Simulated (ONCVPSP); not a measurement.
## Pseudopotential generation for Sr

Strontium (Sr, Z = 38), core [Ar] 3d10, reference valence 4s2 4p6 5s1 (an ion of charge +1), valence charge 10. Computed at this level: ONCV potential, LDA (Perdew-Wang 92), scalar-relativistic, made with ONCVPSP 4.0.1.

Input file:
```
# ATOM AND REFERENCE CONFIGURATION
# atsym  z   nc   nv     iexc    psfile
  Sr 38.00    6    3  -001012      upf
#
#   n    l    f
    1    0    2.00
    2    0    2.00
    2    1    6.00
    3    0    2.00
    3    1    6.00
    3    2   10.00
    4    0    2.00
    4    1    6.00
    5    0    1.00
#
# PSEUDOPOTENTIAL AND OPTIMIZATION
# lmax
    2
#
#   l,   rc,      ep,       ncon, nbas, qcut
    0    1.90    0.00    4    7    6.00
    1    1.60    0.00    4    7    4.80
    2    1.60    0.02    4    9    5.50
#
# LOCAL POTENTIAL
# lloc, lpopt,  rc(5),   dvloc0
    2    5    1.60    0.00
#
# VANDERBILT-KLEINMAN-BYLANDER PROJECTORs
# l, nproj, debl
    0    2    3.80
    1    1    1.90
    2    0    3.70
#
# MODEL CORE CHARGE
# icmod, fcfact, rcfact
    0    0.00    0.00
#
# LOG DERIVATIVE ANALYSIS
# epsh1, epsh2, depsh
   -3.00    5.00    0.02
#
# OUTPUT GRID
# rlmax, drl
    6.00    0.01
#
# TEST CONFIGURATIONS
# ncnf
    4
# nvcnf
#   n    l    f
    3
    4    0    2.00
    4    1    6.00
    5    0    2.00
#
    3
    4    0    2.00
    4    1    6.00
    5    0    0.00
#
    3
    4    0    2.00
    4    1    6.00
    5    0    1.50
#
    4
    4    0    2.00
    4    1    6.00
    5    0    1.50
    4    2    0.50
#
```

Run as:
```bash
oncvpsp.x < Sr.dat > Sr.out
```

Output (extracts):
```
ONCVPSP  (Optimized Norm-Conservinng Vanderbilt PSeudopotential)
scalar-relativistic version 4.0.1

#   n    l    f        energy (Ha)
    1    0    2.00    -5.8502765E+02
    2    0    2.00    -7.9439026E+01
    2    1    6.00    -7.0673672E+01
    3    0    2.00    -1.2464988E+01
    3    1    6.00    -9.6368404E+00
    3    2   10.00    -4.9507417E+00
    4    0    2.00    -1.7392577E+00
    4    1    6.00    -1.0738407E+00
    5    0    1.00    -3.1539659E-01

Reference configufation results
  iterations    23
  all-electron total energy (Ha)   -3.17559333D+03

Begin loop to  construct optimized pseudo wave functions
and semi-local pseudopoentials for all angular momenta

Calculating optimized projector #   1

 for l=   0

    Fraction of norm inside rc  0.872990
    Optimizing pswf for qcut=   6.00 a_B^-1,  ecut=  17.98 Ha
    Residual kinetic energy error=  1.37D-05 Ha

    Energy error per electron        Cutoff
         Ha          eV             Ha
         0.01000     0.27211       10.11
         0.00100     0.02721       13.31
         0.00010     0.00272       15.97
         0.00001     0.00027       20.51

Calculating optimized projector #   2

 for l=   0

    Fraction of norm inside rc  0.053039
    Optimizing pswf for qcut=   6.00 a_B^-1,  ecut=  17.98 Ha
    Residual kinetic energy error=  9.06D-06 Ha

    Energy error per electron        Cutoff
         Ha          eV             Ha
         0.01000     0.27211        7.34
         0.00100     0.02721       12.05
         0.00010     0.00272       15.30
         0.00001     0.00027       17.86

Calculating optimized projector #   1

 for l=   1

    Fraction of norm inside rc  0.584060
    Optimizing pswf for qcut=   4.80 a_B^-1,  ecut=  11.50 Ha
    Residual kinetic energy error=  2.67D-03 Ha

    Energy error per electron        Cutoff
         Ha          eV             Ha
         0.01000     0.27211        5.68
         0.00100     0.02721       25.34
         0.00010     0.00272       53.57
         0.00001     0.00027       63.67

WARNING wellstate: moderately localized bound state found for n= 4 l=  2
WARNING scattering state with energy  0.05000000
WARNING will be used for the first projector

   Wellstate for l =  2  n =  5
     eigenvalue =   0.0500
     asymptotic potential =   0.5500
     half-point radius =  8.8310

Calculating optimized projector #   1

 for l=   2

    Fraction of norm inside rc  0.080430
    Optimizing pswf for qcut=   5.50 a_B^-1,  ecut=  15.12 Ha
    Residual kinetic energy error=  8.96D-05 Ha

    Energy error per electron        Cutoff
         Ha          eV             Ha
         0.01000     0.27211        6.93
         0.00100     0.02721       10.95
         0.00010     0.00272       14.92
         0.00001     0.00027       71.04

Construct Vanderbilt / Kleinmman-Bylander projectors

B matrix Hermiticity error, ll=   0
   1   2    9.5743E-05

  Orthonormal projector coefficients -1.8319E+01  2.8940E+00

Pseudoatom total energy  -30.583150

Diagnostic tests using Vanderbilt-Kleinman-Bylander pseudopotentials
  1 or more projectors used as specified by nproj input data

   l    rcore       rmatch      e in        delta e   norm test  slope test

   0   1.9000985   1.9577896  -1.7392577   0.0000060   0.9999705   0.9999775
   0   1.9000985   1.9577896  -0.3153966   0.0000032   1.0000574   1.0000415

   1   1.6070621   1.6558560  -1.0738407  -0.0000067   0.9999985   1.0000181

   2   1.6070621   1.6558560   0.0500000   0.0000054   1.0000016   1.0000016

 Testing for bound ghosts
   n   l    E NL Schr. Eq   E Basis Diag.   E Cutoff

       0                      -11.642040     52.45  WARNING - GHOST(-)
   1   0       -1.739252       -1.738922     52.45
   2   0       -0.315393       -0.255722     52.45

   2   1       -1.073847       -1.072882     59.61

 Testing for highly-localized positive-energy ghosts
       l    <radius>/rc     E Basis Diag.   E Cutoff

Test configuration 0

   n   l     f        eae           eps        diff
   1   0  2.0000 -585.02765293
   2   0  2.0000  -79.43902552
   2   1  6.0000  -70.67367173
   3   0  2.0000  -12.46498814
   3   1  6.0000   -9.63684044
   3   2 10.0000   -4.95074170
   4   0  2.0000   -1.73925775   -1.73925171    6.04D-06
   4   1  6.0000   -1.07384072   -1.07384744   -6.72D-06
   5   0  1.0000   -0.31539659   -0.31539342    3.17D-06

    Total energies and differences
      AE_ref= -3.17559333D+03  AE_tst= -3.17559333D+03  dif=  0.00D+00
      PS_ref= -3.05831497D+01  PS_tst= -3.05831497D+01  dif=  7.11D-15
      PSP excitation error= -7.11D-15

Test configuration 1

   n   l     f        eae           eps        diff
   1   0  2.0000 -584.78834043
   2   0  2.0000  -79.20011505
   2   1  6.0000  -70.43474962
   3   0  2.0000  -12.22651261
   3   1  6.0000   -9.39839293
   3   2 10.0000   -4.71233249
   4   0  2.0000   -1.50373293   -1.50362998    1.03D-04
   4   1  6.0000   -0.84008741   -0.84006691    2.05D-05
   5   0  2.0000   -0.13381919   -0.13381295    6.23D-06

    Total energies and differences
      AE_ref= -3.17559333D+03  AE_tst= -3.17581598D+03  dif= -2.23D-01
      PS_ref= -3.05831497D+01  PS_tst= -3.08058140D+01  dif= -2.23D-01
      PSP excitation error=  9.60D-06

Test configuration 2

   n   l     f        eae           eps        diff
   1   0  2.0000 -585.31163516
   2   0  2.0000  -79.72224872
   2   1  6.0000  -70.95691401
   3   0  2.0000  -12.74738108
   3   1  6.0000   -9.91918014
   3   2 10.0000   -5.23301236
   4   0  2.0000   -2.01607333   -2.01624598   -1.73D-04
   4   1  6.0000   -1.34709077   -1.34715473   -6.40D-05

    Total energies and differences
      AE_ref= -3.17559333D+03  AE_tst= -3.17518260D+03  dif=  4.11D-01
      PS_ref= -3.05831497D+01  PS_tst= -3.01723926D+01  dif=  4.11D-01
      PSP excitation error= -3.09D-05

Test configuration 3

   n   l     f        eae           eps        diff
   1   0  2.0000 -584.90166660
   2   0  2.0000  -79.31328733
   2   1  6.0000  -70.54792584
   3   0  2.0000  -12.33951810
   3   1  6.0000   -9.51138743
   3   2 10.0000   -4.82531196
   4   0  2.0000   -1.61558908   -1.61552404    6.50D-05
   4   1  6.0000   -0.95124181   -0.95123131    1.05D-05
   5   0  1.5000   -0.22169770   -0.22169147    6.23D-06

    Total energies and differences
      AE_ref= -3.17559333D+03  AE_tst= -3.17572740D+03  dif= -1.34D-01
      PS_ref= -3.05831497D+01  PS_tst= -3.07172302D+01  dif= -1.34D-01
      PSP excitation error=  6.79D-06

Test configuration 4

   n   l     f        eae           eps        diff
   1   0  2.0000 -584.76756520
   2   0  2.0000  -79.17688373
   2   1  6.0000  -70.41173182
   3   0  2.0000  -12.20357531
   3   1  6.0000   -9.37543664
   3   2 10.0000   -4.68918188
   4   0  2.0000   -1.48132830   -1.48142487   -9.66D-05
   4   1  6.0000   -0.81930380   -0.81934454   -4.07D-05
   5   0  1.5000   -0.12819651   -0.12818200    1.45D-05
   4   2  0.5000   -0.04192345   -0.04197701   -5.36D-05

    Total energies and differences
      AE_ref= -3.17559333D+03  AE_tst= -3.17577379D+03  dif= -1.80D-01
      PS_ref= -3.05831497D+01  PS_tst= -3.07636323D+01  dif= -1.80D-01
      PSP excitation error=  2.32D-05
```

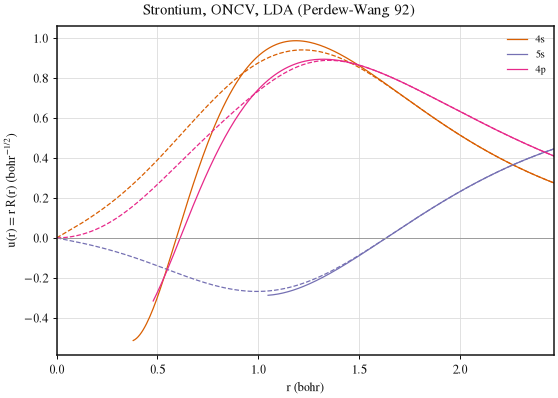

**Figure 1.** Partial waves u(r) = r R(r), all-electron (solid) and pseudo (dashed). The innermost oscillations of some all-electron curves aren't drawn. Reference configuration 4s2 4p6 5s1.

- Matching radii: 4s at 1.90 bohr; 5s at 1.90 bohr; 4p at 1.60 bohr. The curves merge smoothly, so the plot gives these only roughly.
- Nodes of the pseudo-waves: 4s has no node; 5s has a node at about 1.6 bohr; 4p has no node. A node in 5s is expected, since a lower shell of the same l is also in the valence and the two must stay orthogonal.
- Cutoffs needed: 25 Ha (loose) and 54 Ha (tight), as the cutoffs at which the residual kinetic energy of the hardest occupied pseudo-wave falls to 1 and 0.1 mHa per electron. The potential isn't sound: its ghost test gives GHOST(-) flagged for s at -316.8 eV; no localised positive-energy state flagged.

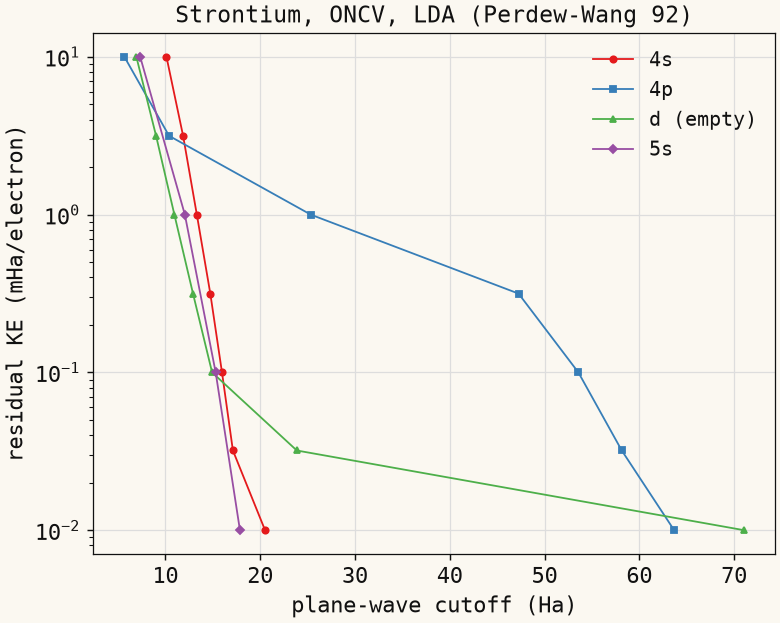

**Figure 2.** Residual kinetic energy of the pseudo-waves (the first of each channel, and further valence shells) beyond the plane-wave cutoff, as the generator prints it.

- Cutoffs for 1 mHa per electron: 4p: 25 Ha; 4s: 13 Ha; 5s: 12 Ha; d (empty): 11 Ha.
- Hardest wave at 1 mHa per electron: 4p, with rc = 1.60 bohr and qcut = 4.8 1/bohr. The optimisation minimises, but can't always remove, the kinetic energy above qcut²/2 = 11.5 Ha, and a larger rc would as a rule soften the wave at some cost in transferability.
- Cutoffs for the occupied states: 25 Ha for 1 mHa and 54 Ha for 0.1 mHa per electron. The first is set by 4p.

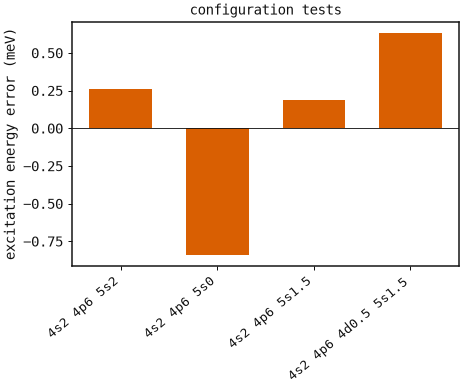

**Figure 3.** Errors, all-electron minus pseudo, of the energies of valence configurations relative to the unpolarised reference 4s2 4p6 5s1.

- Worst configuration: 4s2 4p6 5s0 (charge +2): the error is -0.8 meV on an all-electron energy of +11.18 eV relative to the reference, or 0.0075 %.
- Configurations within 10 meV and within 50 meV: 4 and 4 of 4.

Key numbers:

- outcome: generated, with a ghost state
- cutoffs needed: 25 Ha and 54 Ha (the cutoffs at which the residual kinetic energy of the hardest occupied pseudo-wave falls to 1 and 0.1 mHa per electron)
- ghost test: GHOST(-) flagged for s at -316.8 eV; no localised positive-energy state flagged
- largest excitation error: -0.8 meV (all-electron minus pseudo) for 4s2 4p6 5s0, out of 4 test configurations
- range over which the phases arctan(r R′/R) at the test radius agree within 0.05 rad (a looser test near the poles than one of phase shifts): s: up to about 1.4 Ha; p: up to about 3.4 Ha; d: over the whole range computed; f: not judged, local potential alone
- hardware: 1 CPU thread, shared host
- wall time: 2.5 s

Remarks:

The potential has a bound ghost state, so it can't be used as it stands. Warnings of the program, in the generation or the tests: wellstate: moderately localized bound state found for n= 4 l= 2.
